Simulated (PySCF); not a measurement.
RuBr2: frequency calculation

System: RuBr2.
Method: RKS-based PBE0, Ru def2-TZVP with ECP28, Br def2-TZVP; non-relativistic Hamiltonian with a scalar-relativistic core potential; density fitting (PySCF 2.14.0).

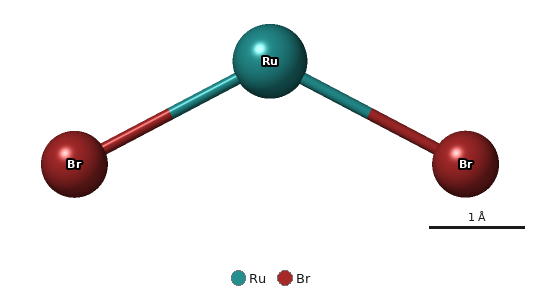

The structure (ball-and-stick view, seen on its broad side). Sticks mark near contacts. Bond lengths as drawn: Br–Ru 2.33 Å.

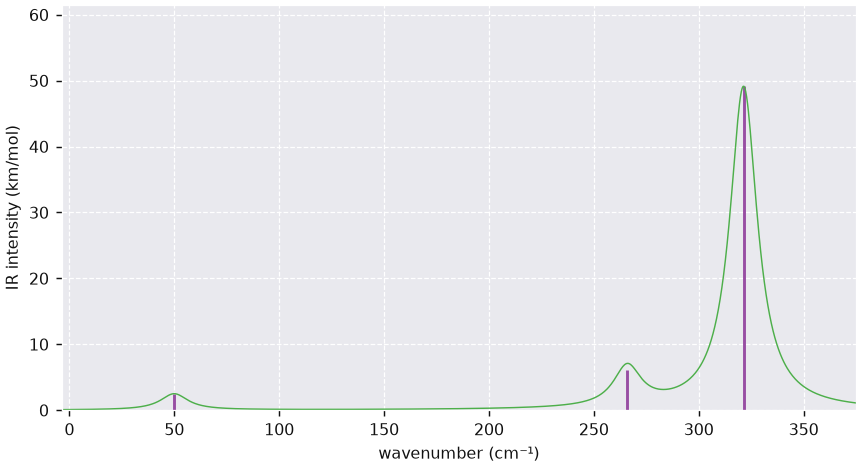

Harmonic infrared spectrum, unscaled: sticks (degenerate modes added up, dark ones marked on the axis) with a Lorentzian envelope of 16 cm⁻¹ full width, scaled to the tallest stick. 3 modes from 50 to 321 cm⁻¹, none imaginary. The strongest line is at 321 cm⁻¹ (49 km/mol). All modes, in cm⁻¹ (km/mol): 50 (2.5), 266 (6.1), 321 (49).

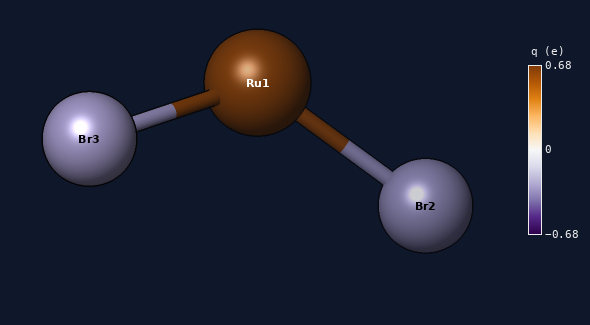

Mulliken charges, as the colour of each atom (ball-and-stick view, seen at a tilt; atoms are numbered from 1 in the order of the input). By element: Ru +0.65 and Br −0.32 e.

The input and output of the run follow.

**The input**
```python
from pyscf import gto, scf, dft
mol = gto.M(atom='''
Ru     0.564290    -0.345441    -0.000000
Br    -0.363453     0.222495     2.058806
Br    -0.363453     0.222495    -2.058806''',
    basis={'Ru': 'def2-TZVP', 'Br': 'def2-TZVP'},
    ecp={'Ru': 'def2-TZVP'},
    charge=0, spin=0)
mf = dft.RKS(mol, xc='PBE0')
mf.grids.atom_grid = (75, 302)
aux = {'Ru': 'def2-universal-JKFIT', 'Br': 'def2-universal-JKFIT'}
mf = mf.density_fit(auxbasis=aux)
mf.conv_tol = 1e-09
mf.diis_space = 10
mf.max_cycle = 60
mf.verbose = 4
mf.kernel()
```

The script is an equivalent of the set-up of the self-consistent field. The run itself was carried out by a driver, which started from the orbitals of the step before it where there was one and computed the further properties.

Launch command:
```bash
OMP_NUM_THREADS=4 python axn.py task.json out
```

**Log**
```
init E= -5242.58835359791
  HOMO = -0.249202686405434  LUMO = -0.169352541332804  gap/eV = 2.17283
cycle= 1 E= -5242.58835359791  delta_E= 1.82e-12  |g|= 7.09e-06  |ddm|= 9.79e-06
  HOMO = -0.249204960544389  LUMO = -0.169354870010865  gap/eV = 2.17283
Extra cycle  E= -5242.58835359784  delta_E= 6.73e-11  |g|= 1.95e-05  |ddm|= 1.65e-05
converged SCF energy = -5242.58835359784
```

**Key numbers**

```csv
quantity,value
outcome,converged
total energy,−5242.588354 hartree
HOMO,−6.78 eV
LUMO,−4.61 eV
zero-point energy,0.001452 hartree
dipole moment,2.34 D
"wavenumbers, lowest and highest",50 and 321 cm⁻¹
hardware,"4 threads of Arm Neoverse V1, 24 GiB of memory available, shared host"
wall time,54 s (CPU time 2.7 min)
peak memory,1.2 GiB
```

**Notes**

The run takes a singlet; with an open-shell metal another spin state may lie lower.
